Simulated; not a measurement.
La3O: single-point calculation

La3O (P6₃/mcm, 8 atoms in the cell), computed with DFT, PBE, plane waves, PAW, no spin polarisation.

The structure was made by a generator, so it may or may not be a known phase.

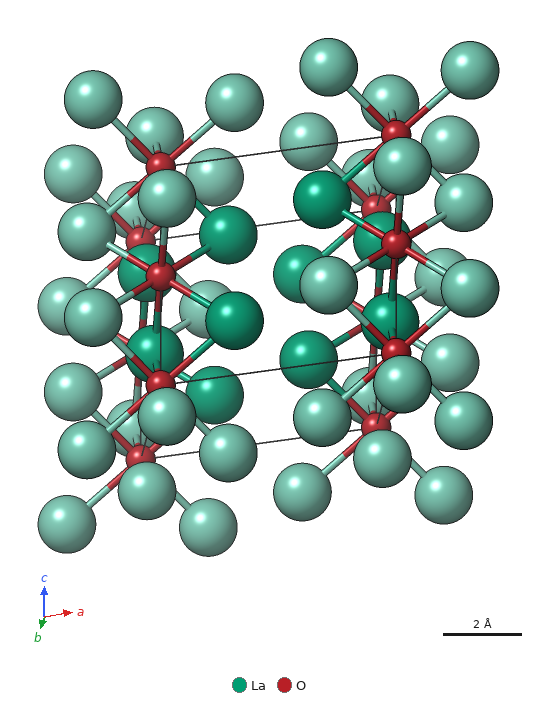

Figure 1. The structure as given in the input (ball-and-stick view of the cell of the calculation, seen at an oblique angle; neighbours outside the cell are drawn fainter). Near neighbours in the crystal (not all of them lie inside the picture): La has 2 O at 2.57 Å; O has 6 La at 2.57 Å.

Input:
```yaml
crystal:
  lattice:
    - [6.7437765654, 0.0, 0.0]
    - [-3.3718882827, 5.8402818231, 0.0]
    - [0.0, 0.0, 5.8756304526]
  atoms:
    - { symbol: La, position: [0.3135038471, 0.0, 0.25] }
    - { symbol: La, position: [0.3135038471, 0.3135038471, 0.75] }
    - { symbol: La, position: [0.0, 0.3135038471, 0.25] }
    - { symbol: La, position: [0.6864961529, 0.0, 0.75] }
    - { symbol: La, position: [0.6864961529, 0.6864961529, 0.25] }
    - { symbol: La, position: [0.0, 0.6864961529, 0.75] }
    - { symbol: O, position: [0.0, 0.0, 0.0] }
    - { symbol: O, position: [0.0, 0.0, 0.5] }
basis:
  ecutwfc: 420
kpoints:
  mp_grid: { grid: [6, 6, 8] }
hamiltonian:
  xc: pbe
scf:
  occupations: { method: gaussian, width: 0.1 }
  algorithm: density_mixing
  mixing: { preconditioner: kerker }
output:
  forces: true
  eigenvalues: true
  stress: true
```

Machine: 1 thread of Intel Xeon (Granite Rapids), 192 GiB of memory available, shared host.

Launch command:
```bash
dft run input.yaml --threads 1 --pin off --max-ram 2560MiB --backend cpu --events-out ev --progress --plain --runs-dir out
```

What the program printed:
```
Engine: dft, x86_64-unknown-linux-gnu
Pseudopotentials: kind: paw
Pseudopotential: La, paw, valence charge 11, recommended cutoff 420 eV (normal), La.paw
Pseudopotential: O, paw, valence charge 6, recommended cutoff 420 eV (normal), O.paw
Functional definition: PBE
  parameter kappa = 0.804
  parameter beta = 0.06672455060314922
  exchange = pbe_x(kappa = kappa, mu = beta*pi^2/3)
  correlation = pbe_c(beta = beta)
Crystal: 8 atoms, lattice volume = 231.415 Å³
Basis set: ecut = 420 eV, 4543 PW (Γ), exchange–correlation on 96×96×80 points (8 copies of the dense FFT grid, shifted against one another)
Bands: 47, of which v1, the nominal top of the filled ones, is band 39 counted from 1 (38 counted from 0)
Symmetry: 24 space group operations
Space group: P63/mcm (ITA 193), of the structure as read, at distance tolerance 6.1e-5 Å
k-points: 35 of 288
Non-local potential: La, projectors of the file, l = 0: 3, l = 1: 2, l = 2: 2, l = 3: 3
Non-local potential: O, projectors of the file, l = 0: 2, l = 1: 2, l = 2: 1
PAW form: soft (Blöchl's): semilocal exchange-correlation on the pseudo side does not see the compensation charge
PAW one-centre angular grid: La, 590 points (default); XC on 64 Gauss nodes
PAW one-centre angular grid: O, 110 points (default); XC on 64 Gauss nodes
Initial density: superposition of atomic densities (neutral atoms: chi_scale 0, normalization atom), corrected by the library's trained network
Initial wavefunctions: pseudopotential atomic-orbital guess
Functional: x = pbe(κ = 0.804, μ = 0.2195149727645171), c = pbe(β = 0.06672455060314922)
SCF iter   1: F=—  HF=-38640.774153 eV  |F-HF|=—  |Δ(HF+E_count)|=         —  Δρ=5.64e-3  dr2=6.23e-2  ethr=1.77e-3  ⟨swp⟩=6.9  Hψ=8219  notcnv=0
SCF iter   2: F=—  HF=-38640.769183 eV  |F-HF|=—  |Δ(HF+E_count)|=   4.97e-3  Δρ=2.91e-3  dr2=2.08e-2  ethr=7.98e-5  ⟨swp⟩=2.3  Hψ=3142  notcnv=0  defer=44
SCF iter   3: F=—  HF=-38640.769038 eV  |F-HF|=—  |Δ(HF+E_count)|=   1.46e-4  Δρ=1.54e-3  dr2=5.53e-3  ethr=2.67e-5  ⟨swp⟩=2.6  Hψ=2957  notcnv=0  defer=44
SCF iter   4: F=—  HF=-38640.769174 eV  |F-HF|=—  |Δ(HF+E_count)|=   1.37e-4  Δρ=3.70e-4  dr2=4.59e-4  ethr=7.09e-6  ⟨swp⟩=2.8  Hψ=3005  notcnv=0  defer=44
SCF iter   5: F=—  HF=-38640.769136 eV  |F-HF|=—  |Δ(HF+E_count)|=   3.82e-5  Δρ=9.84e-5  dr2=2.17e-5  ethr=5.89e-7  ⟨swp⟩=2.8  Hψ=3065  notcnv=0  defer=44
SCF iter   6: F=—  HF=-38640.769137 eV  |F-HF|=—  |Δ(HF+E_count)|=   5.64e-7  Δρ=2.32e-5  dr2=1.56e-6  ethr=2.78e-8  ⟨swp⟩=2.0  Hψ=2843  notcnv=0  defer=44
SCF iter   7: F=-38640.769137 eV  HF=-38640.769137 eV  |F-HF|=4.23e-9  |Δ(HF+E_count)|=   1.98e-7  Δρ=4.19e-6  dr2=5.50e-8  ethr=1.28e-10  ⟨swp⟩=14.6  Hψ=9086  notcnv=0
SCF 1 converged in 7 iterations: F = -38640.769137 eV  dr2 = 5.50e-8
  greatest PAW one-centre occupation: 0.973 electrons in one spin orbital (limit 2), on the La atom at site 4 (counted from 0), in its partial waves of l = 0
SCF converged after 7 iterations
Free energy (F): -38640.769137 eV
Harris-Foulkes:  -38640.769137 eV  (|F-HF|=4.23e-9)
Internal energy: -38640.717353 eV  (E = F + TS)
E sigma→0 (E₀):  -38640.743245 eV
Entropy (-TS):   -0.051784 eV (-6.473 meV/atom)
Fermi energy:    11.217194 eV
--- Per-component energies (eV) ---
  E_band       = -250.833353
  E_kinetic    = 1505.732274
  E_local      = -3250.992444  (includes V_loc(G=0)·N_el)
  E_nonlocal   = 666.903938
  E_hartree    = 1176.038245
  E_xc         = -983.934393
  E_vxc        = -1074.228130  (∫ρ·V_xc dr)
  E_paw        = -32812.766361  (= ΣΔE_a)
  E_vpaw       = -450.335958  (= ΣTr[D̂ρ^β])
  E_aug_tail   = 0.004836  (compensation charges beyond the density's cutoff)
  E_ewald      = -4941.703449
  E_smearing   = -0.051784  (= −TS)
  E_closure    = -0.000000  (closes the sum)
  Σ components = -38640.769137   (vs F -38640.769137, Δ=0.00e0)
--- Forces (eV/Å), atoms counted from 1 ---
  atom   1  La     0.00122818    -0.00000000    -0.00000000
  atom   2  La     0.00061409     0.00106364     0.00000000
  atom   3  La    -0.00061409     0.00106364     0.00000000
  atom   4  La    -0.00122818     0.00000000     0.00000000
  atom   5  La    -0.00061409    -0.00106364    -0.00000000
  atom   6  La     0.00061409    -0.00106364     0.00000000
  atom   7  O      0.00000000     0.00000000    -0.00000000
  atom   8  O      0.00000000    -0.00000000     0.00000000
  max |Σ_I F_I| component: 2.17e-18 eV/Å
--- Stress (GPa, compression-positive) ---
        0.020024       0.000000       0.000000
        0.000000       0.020024       0.000000
        0.000000       0.000000      -0.001624
  P = ⅓ Tr σ = 0.0128 GPa (0.128 kbar)
--- Band table (eV; the first three rows and the last of 35) ---
  k-point 0: bands = ["-21.6908", "-21.4687", "-21.4687", "-21.4298", "-21.4127", "-21.4127", "-8.7853", "-8.3147", "-5.4969", "-5.4969", "-5.4811", "-5.4773", "-5.4773", "-5.4730", "-5.4318", "-5.4318", "-5.1221", "-5.0970", "-5.0970", "-4.9560", "-4.9303", "-4.9303", "-4.7409", "-4.7409", "-4.6213", "-4.2829", "5.9237", "6.5119", "6.5119", "6.6699", "6.6699", "7.4969", "8.5933", "10.0039", "10.2948", "11.0039", "11.0039", "11.2162", "11.2347", "11.2347", "11.4471", "12.0434", "12.0434", "12.3206", "12.5212", "12.5212", "12.7195"]
  k-point 1: bands = ["-21.6812", "-21.4665", "-21.4665", "-21.4402", "-21.4148", "-21.4148", "-8.7644", "-8.3247", "-5.6358", "-5.6358", "-5.5712", "-5.5712", "-5.5466", "-5.4547", "-5.2532", "-5.2532", "-5.0285", "-5.0285", "-5.0013", "-4.9772", "-4.9239", "-4.9239", "-4.7466", "-4.7466", "-4.7272", "-4.2474", "5.9519", "6.4907", "6.4907", "6.6367", "6.6367", "7.3757", "8.7358", "10.0371", "10.3754", "11.0464", "11.0464", "11.2007", "11.2007", "11.2304", "11.5062", "12.0441", "12.0441", "12.3781", "12.5245", "12.5245", "12.5944"]
  k-point 2: bands = ["-21.6538", "-21.4694", "-21.4604", "-21.4604", "-21.4208", "-21.4208", "-8.7048", "-8.3594", "-5.7718", "-5.7718", "-5.7014", "-5.7014", "-5.6043", "-5.4021", "-5.0628", "-5.0628", "-5.0370", "-4.9501", "-4.9191", "-4.9191", "-4.9057", "-4.9057", "-4.7796", "-4.7617", "-4.7617", "-4.2231", "6.0419", "6.4429", "6.4429", "6.5541", "6.5541", "7.0918", "9.0944", "10.1104", "10.5957", "11.1450", "11.1450", "11.1484", "11.1484", "11.2586", "11.6460", "12.0432", "12.0432", "12.3176", "12.3176", "12.4667", "12.5883"]
  k-point 34: bands = ["-21.5199", "-21.5199", "-21.4626", "-21.4626", "-21.4626", "-21.4626", "-8.5434", "-8.5434", "-5.7870", "-5.7870", "-5.7870", "-5.7870", "-5.1756", "-5.1756", "-5.0353", "-5.0353", "-5.0353", "-5.0353", "-4.9419", "-4.9419", "-4.9022", "-4.9022", "-4.9022", "-4.9022", "-4.5452", "-4.5452", "6.4959", "6.4959", "6.4959", "6.4959", "6.5737", "6.5737", "10.2995", "10.2995", "10.2995", "10.2995", "11.0867", "11.0867", "11.1997", "11.1997", "11.1997", "11.1997", "11.8512", "11.8512", "12.4613", "12.4613", "12.4613"]
```

Summary:

```csv
quantity,value
outcome,converged
space group (tolerance 0.01 Å),P6₃/mcm (193)
electrons treated,78
free energy,−38640.7691 eV
Fermi energy,11.217 eV
gap on the k-point mesh,none (metallic)
pressure,0.01 GPa
largest force (length of the vector),0.001 eV/Å
wall time,20 s
peak memory,0.66 GiB
```

Settings chosen away from the usual ones: scf.algorithm set to density_mixing; scf.mixing.preconditioner set to kerker.
